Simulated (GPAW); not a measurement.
# TlCl (honeycomb monolayer): G0W0 with GPAW, start to end, part 2 of 2

Wanted: ground state, empty states, screening and self-energy for TlCl (honeycomb monolayer).

GPAW 26.7.0; LDA and many-body steps on it, plane waves. Known limits of the many-body steps: not at the basis limit; no spin-orbit coupling.

So far. Step 4 (Bands along the symmetry lines): The gap is 3.220 eV, −0.064 eV from the run before at this level. Step 5 (Empty states on the mesh, 6×6×1 mesh, 254 bands): On this mesh the gap is 3.220 eV.

**6. Screening and self-energy, 6×6×1 mesh, 113 bands, screening to 48 eV**

G0W0 replaces the xc potential by the self-energy, built once from these orbitals. Only a window of levels is corrected, while the sums run over the empty bands that the input names.

This step: G0W0 on LDA, plane waves, PAW.

File run.py:

```python
import json
import numpy as np
from gpaw.mpi import world
from gpaw.response.g0w0 import G0W0

gw = G0W0('full.gpw',
    filename='gw',
    kpts=[0, 4, 6],
    bands=(8, 12),
    ecut=48,
    nbands=113,
    truncation='2D',
    integrate_gamma='sphere',
    q0_correction=True,
    frequencies={'type': 'nonlinear', 'domega0': 0.15, 'omega2': 15.0},
    eta=0.1,
    nblocksmax=True)
gw.calculate()
res = {mode: {k: v for k, v in r.items() if k != 'sigma_eskwn'}
       for mode, r in gw.all_results.items()}

if world.rank == 0:
    with open('result.json', 'w') as f:
        json.dump(res, f, default=lambda x: x.tolist())
```

Run with:

```sh
$ mpirun -n 4 gpaw python run.py
```

Numbers of over 12 decimals in the logs are rounded to 6 here.

The log of the run:

```text
Using integrator: PointIntegrator
NonLinearFrequencyDescriptor(from 0.000 to 61.556 eV, 153 points)
Nonperiodic BCs:  [False False  True]
Using integrator: PointIntegrator
NonLinearFrequencyDescriptor(from 0.000 to 61.556 eV, 153 points)
Nonperiodic BCs:  [False False  True]
Applying analytical 2D correction to W:
    Evaluating Gamma point contribution to W on a 19x19x1 grid
  ___  _ _ _
 |   || | | |
 | | || | | |
 |__ ||_____|
 |___|

BZ k-points: Symmetries present (total): 6

  [... matrices ...]
36 k-points: 6 x 6 x 1 Monkhorst-Pack grid + [1/12,1/12,0.000000]
7 k-points in the irreducible part of the Brillouin zone
       k-points in crystal coordinates                weights
   0:     0.00000000    0.00000000    0.00000000          1/36
   1:     0.16666667    0.00000000    0.00000000          6/36
   2:     0.33333333   -0.16666667    0.00000000          6/36
   3:     0.33333333    0.00000000    0.00000000          6/36
   4:     0.33333333    0.33333333    0.00000000          2/36
   5:     0.50000000    0.33333333    0.00000000         12/36
   6:     0.50000000    0.50000000    0.00000000          3/36

Distributing spins, k-points and bands (1 x 3 x 4) over 1 process
Number of blocks: 4

Quasi particle states:
k-points (IBZ indices): [0, 4, 6]
Band range: (8, 12)
  [... matrices ...]
Computational parameters:
Plane wave cut-off: 48 eV
Number of bands: 113
Coulomb cutoff: 2D
Broadening: 0.1 eV

fxc modes: GW
Kernel: RPA
Using full-frequency real axis integration
Summing all q:

Calculating screened Coulomb potential
2D Coulomb truncation
NonLinearFrequencyDescriptor(from 0.000 to 61.556 eV, 153 points)
Removing empty qpoint cache files...

Calculating chi0 body with:
    Ground state adapter containing:
    Number of spins: 1
    Number of kpoints: 36
    Number of irreducible kpoints: 7
    Number of completely occupied states: 10
    Number of partially occupied states: 10
    Occupied states memory: 3.41796875 M / cpu

    Linear response parametrization:
    q_c: [1.3877787807814457e-17, 1.3877787807814457e-17, 0.0]
    Number of frequency points: 153
    Planewave cutoff: 48.0
    Number of bands: 113
    Number of planewaves: 109
    Broadening (eta): 0.1
    comm.size: 4
    kncomm.size: 1
    blockcomm.size: 4

    Memory estimate of potentially large arrays:
        chi0_wGG: 6.934330 M / cpu
Integrating chi0 body.

Symmetries of q_c:
    Direct symmetries (Uq -> q): 6
    Indirect symmetries (TUq -> q): 6
In total 12 allowed symmetries.

  [... matrices ...]
7 groups of equivalent kpoints. 80.555556% reduction.

Integral kind: spectral function
Integrating chi0 head and wings.

Symmetries of q_c:
    Direct symmetries (Uq -> q): 6
    Indirect symmetries (TUq -> q): 6
In total 12 allowed symmetries.

  [... matrices ...]
7 groups of equivalent kpoints. 80.555556% reduction.

Integral kind: spectral function wings

Calculating chi0 body with:
    Ground state adapter containing:
    Number of spins: 1
    Number of kpoints: 36
    Number of irreducible kpoints: 7
    Number of completely occupied states: 10
    Number of partially occupied states: 10
[... the further q-points ...]

Results:
f:      Occupation numbers
eps:     KS-eigenvalues [eV]
vxc:     KS vxc [eV]
exx:     Exact exchange [eV]
sigma:   Self-energies [eV]
dsigma:  Self-energy derivatives
Z:       Renormalization factors
qp:      QP-energies [eV]

k-point 0 (0): (0.000, 0.000, 0.000)                GW
band       f     eps     vxc     exx   sigma  dsigma       Z      qp
                                                                   GW
   8   1.000  -4.049 -17.390 -21.296   2.677  -0.350   0.741  -4.959
   9   1.000  -3.730 -15.081 -18.292   1.918  -0.323   0.756  -4.708
  10   0.000   0.296  -9.262  -5.498  -2.178  -0.195   0.837   1.624
  11   0.000   3.073  -2.925  -1.269  -1.302  -0.132   0.884   3.386

k-point 1 (4): (0.333, 0.333, 0.000)                GW
band       f     eps     vxc     exx   sigma  dsigma       Z      qp
                                                                   GW
   8   1.000  -4.917 -16.033 -20.132   2.734  -0.375   0.727  -5.910
   9   1.000  -3.354 -15.695 -18.031   1.285  -0.277   0.783  -4.176
  10   0.000   0.350 -11.090  -7.224  -2.099  -0.240   0.806   1.774
  11   0.000   1.425 -11.071  -6.922  -2.317  -0.240   0.807   2.902

k-point 2 (6): (0.500, 0.500, 0.000)                GW
band       f     eps     vxc     exx   sigma  dsigma       Z      qp
                                                                   GW
   8   1.000  -4.517 -16.724 -20.740   2.710  -0.349   0.741  -5.485
   9   1.000  -3.592 -15.370 -17.896   1.403  -0.308   0.765  -4.451
  10   0.000  -0.134 -11.175  -7.551  -1.938  -0.237   0.809   1.230
  11   0.000   2.383 -10.629  -6.296  -2.375  -0.258   0.795   3.939
```

Elapsed: 27 s, on 4 MPI ranks of Intel Xeon Platinum 8488C (Sapphire Rapids), shared host; peak memory 1.5 GiB; 1.8 min of CPU time.

This step gave:

- G0W0 gap on the points computed: 5.407 eV
- least direct G0W0 gap on the computed points: 5.681 eV
- Z at the valence top: 0.7828
- Z at the conduction bottom: 0.8087
- starting gap on the mesh: 3.220 eV
- k of the valence top: 0.3333, 0.3333, 0
- k of the conduction bottom: 0.5, 0.5, 0

The gap on the mesh goes from 3.22 eV to 5.41 eV, a correction of +2.19 eV. The start differs from the 3.28 eV found before because the two sample other k points.

Limits: finite bands, cutoff and mesh; no spin-orbit coupling. v1 is the top filled band, c1 the lowest empty one. Levels before and after the correction, in eV, zero at the valence-band top of each column:

|  | conduction bottom | valence top |
| --- | --- | --- |
| Kohn-Sham | 3.22 | 0.00 |
| G0W0 | 5.41 | 0.00 |

```csv
,level,energy (eV)
Kohn-Sham,(0.333 0.333 0) v2,-1.563
Kohn-Sham,(0.333 0.333 0) v1,0.000
Kohn-Sham,(0.333 0.333 0) c1,3.703
Kohn-Sham,(0.333 0.333 0) c2,4.778
Kohn-Sham,(0.5 0.5 0) v2,-1.163
Kohn-Sham,(0.5 0.5 0) v1,-0.238
Kohn-Sham,(0.5 0.5 0) c1,3.220
Kohn-Sham,(0.5 0.5 0) c2,5.737
G0W0,(0.333 0.333 0) v2,-1.734
G0W0,(0.333 0.333 0) v1,0.000
G0W0,(0.333 0.333 0) c1,5.950
G0W0,(0.333 0.333 0) c2,7.078
G0W0,(0.5 0.5 0) v2,-1.309
G0W0,(0.5 0.5 0) v1,-0.274
G0W0,(0.5 0.5 0) c1,5.407
G0W0,(0.5 0.5 0) c2,8.115
```

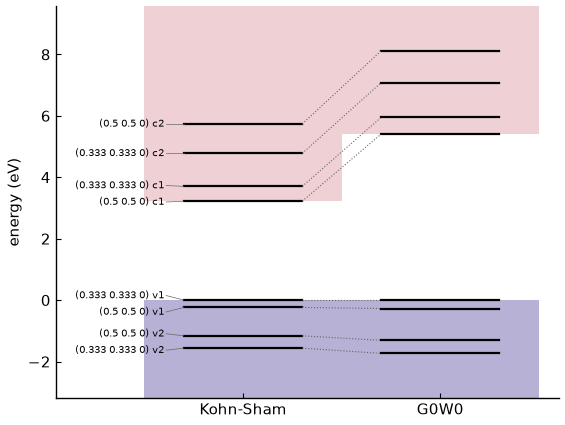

Levels before and after the correction. Shaded: valence and conduction bands.

**7. Where the time went**

Times are wall times on 4 MPI ranks of Intel Xeon Platinum 8488C (Sapphire Rapids), shared host, good to a factor of about two.

```csv
step,time,share,memory (GiB)
relaxation,68 s,44 %,1.1
ground state,5.1 s,3 %,0.7
bands along the symmetry lines,6.9 s,4 %,0.78
empty states on the mesh,49 s,31 %,4.0
screening and self-energy,27 s,17 %,1.5
```

**8. Results**

```yaml
lda_gap: 3.22 eV, indirect
g0w0_gap_on_the_mesh: 5.41 eV
gw_settings: 6×6×1 mesh, 113 bands, screening to 48 eV, full frequency, Hilbert transform
known_limits: not at the basis limit; no spin-orbit coupling
```

What this shows: G0W0 moves the gap on the mesh from 3.22 eV to 5.41 eV (+2.19 eV), with Z of 0.78 and 0.81 at the edges. Only 3 of the mesh's irreducible points were corrected, so a valley elsewhere could overtake. Bands and cutoff are finite, so the gap is not at the basis limit. The miss can reach some tenths of an eV and take either sign; the mesh is an error of its own. These stock PAW sets were not made for GW. In the G0W0 run levels were corrected at 3 k points alone, so a gap called «on the mesh» is the least over those, and an edge elsewhere would be missed. Where an edge is built on 6p states of lead, bismuth or thallium, scalar-relativistic gaps usually stand too wide, by a few tenths to over one eV. The many-body steps are scalar-relativistic: spin-orbit coupling is not in them.

[Paths, hosts, dates, memory and timing lines, banners, echoed tables and standing remarks are left out of the program output.]

[Logs are printed without paths, hosts, clocks, repeated set-up lines and the standing remarks that a program may print on its own settings, such as how far it seeks lower states.]

[Runs of the session that timed out or met a known fault of the program may be left out.]

[Hosts, paths, dates, database ids (printed as entryN), source tags and the programs' standing remarks are cut or masked in the printed files.]
